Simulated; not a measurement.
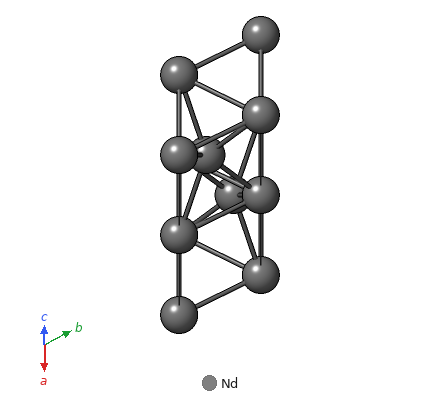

Nd (P6_3/mmc, No. 194): the end point of a relaxation with the program, DFT PBE, scalar-relativistic, plane waves, PAW.

```cif
data_structure
_symmetry_space_group_name_H-M 'P6_3/mmc'
_symmetry_Int_Tables_number 194
_cell_length_a 3.6860
_cell_length_b 3.6860
_cell_length_c 11.7852
_cell_angle_alpha 90.000
_cell_angle_beta 90.000
_cell_angle_gamma 120.000
_cell_volume 138.67
loop_
_atom_site_label
_atom_site_type_symbol
_atom_site_symmetry_multiplicity
_atom_site_Wyckoff_symbol
_atom_site_fract_x
_atom_site_fract_y
_atom_site_fract_z
_atom_site_occupancy
Nd1 Nd 2 a 0.00000 0.00000 0.00000 1
Nd2 Nd 2 c 0.33333 0.66667 0.25000 1
```

What will a dark-field STEM-like image along [201] show? The image is simulated as a sum over atoms of Z^1.7, blurred by a 0.68 Å probe (no channelling). The probe carries 15 % of its weight in a tail 2.5 times as wide. A slight drift was added.

The columns repeat on a centred rectangular net of 3.12 × 6.38 Å (plane group c2mm). The brightest columns hold 2 Nd per repeat; in falling brightness follow 1 Nd (about 50 %). Brightness is counted from the darkest point of the image. The closest visible columns (Nd and Nd) are 1.06 Å apart in projection. Along the beam the structure repeats every 13.90 Å (by the cell; the image doesn't show it).

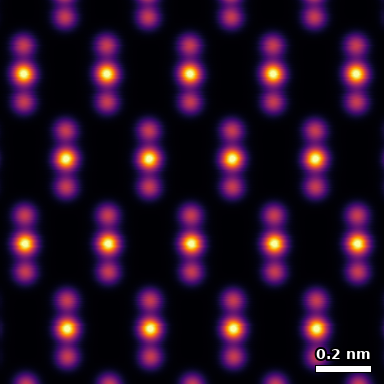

The simulated image.

A run of the PBE cell relaxation behind this (4 atoms in its input) needed 4.6 min on 2 threads (processor not recorded). The program was a development build.
